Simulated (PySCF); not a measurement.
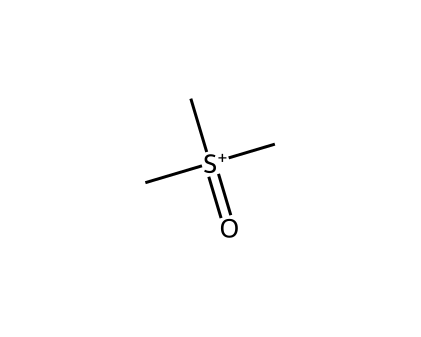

Charge +1, singlet. The geometry was computed by an optimisation with GFN2-xTB. No frequency run is at hand to confirm it as a minimum. Method: ωB97X-D/def2-SVPD, gas phase (PySCF 2.14.0). Excitations: vertical, linear response.

Estimate the brightest of the 8 lowest singlets.

9.54 eV.

Give the HOMO–LUMO gap at this level.

13.24 eV.

Estimate the lowest vertical singlet excitation.

8.03 eV.

What is the HOMO energy (Kohn–Sham orbital)?

−16.14 eV.

Time and hardware: the TDDFT wB97X-D/def2-SVPD run behind this (14 atoms in its input) needed 22 s on one thread (processor not recorded).
